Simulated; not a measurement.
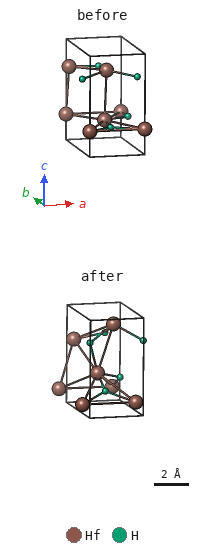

The structure of solid HfH (a generated structure, set up in P1) (coarse preliminary run) before (top) and after (bottom) a relaxation, at one scale.

Style: ball-and-stick. Shown: the cell of the calculation, slightly off an axis.

All numbers below come from DFT PBE, scalar-relativistic, plane waves, PAW.

Input file:
```yaml
crystal:
  lattice:
    - [1.6414027222, -2.944071612, 0.0143970718]
    - [-4.9245044741, -2.9442426852, 0.0334441881]
    - [0.0172854969, 0.0401533196, -6.0595011818]
  atoms:
    - { symbol: Hf, position: [0.4826114149, 0.4986504094, 0.2709365681] }
    - { symbol: Hf, position: [-0.0032411801, -0.0067255906, 0.2555840193] }
    - { symbol: Hf, position: [1.0383501978, 0.9656904074, 0.7310263652] }
    - { symbol: Hf, position: [0.5248713602, 0.5186547764, 0.7606420462] }
    - { symbol: H, position: [-0.0184237864, 0.6680978772, 0.2659786604] }
    - { symbol: H, position: [0.4639187558, 0.2073651903, 0.2481219585] }
    - { symbol: H, position: [0.5116328617, 0.8237777358, 0.7503041438] }
    - { symbol: H, position: [0.0002803761, 0.3244891941, 0.7174062384] }
basis:
  ecutwfc: 420
kpoints:
  mp_grid: { grid: [6, 4, 4] }
hamiltonian:
  xc: pbe
scf:
  occupations: { method: gaussian, width: 0.2 }
  lower_state_search: "off"
output:
  forces: true
  stress: true
  eigenvalues: true
relax:
  adjacent_minimum: "off"
  f_tol: 0.025
  max_steps: 60
  cell: { stress_tol: 0.25 }
```

Launched with:
```bash
dft run input.yaml --threads 1 --pin off --max-ram 2560MiB --backend cpu --events-out ev --progress --plain --runs-dir out
```

Question: Describe what moved and what it gained.

Answer: The run was cut off at its time limit before the relaxation converged, so the last structure is only a point on the way. Hf2 moves most relative to the cell: 0.80 Å along [−1 0 −1]. Largest moves by element: Hf 0.80 Å, H 0.54 Å. The volume changes by −12.5 %, with a 3.371 → 3.254 Å (−3.5 %), b 5.738 → 5.362 Å (−6.5 %), c 6.060 → 5.875 Å (−3.0 %), α 90.7° → 91.2°, β 90.5° → 90.2°, γ 88.3° → 89.7°. Near-neighbour distances that change, for instance: Hf2–Hf4 4.522 → 3.175 Å, Hf1–Hf3 4.463 → 3.247 Å, Hf2–Hf4 (another image) 4.351 → 3.220 Å, Hf1–H8 3.347 → 2.223 Å. New near contacts form: Hf1–Hf3 (4.11 → 3.17 Å), Hf1–Hf3 (4.46 → 3.25 Å), Hf2–Hf4 (4.35 → 3.22 Å), Hf2–Hf4 (4.52 → 3.18 Å). Among the angles between lasting bonds that change: Hf3–H7–Hf3 127.7° → 112.2°, Hf3–H8–Hf4 126.3° → 111.8°, Hf1–H6–Hf2 130.8° → 122.5°. The space group stays P1 (No. 1). The energy falls by 399 meV per atom in 6 geometry steps. Largest force component: 2.8 eV/Å at the start, 0.36 eV/Å at the end. Pressure: 1.12 GPa at the start and −0.55 GPa at the end. The run took 7.2 min on 1 thread of Arm Neoverse V1, on a shared host, peak memory 0.53 GiB.
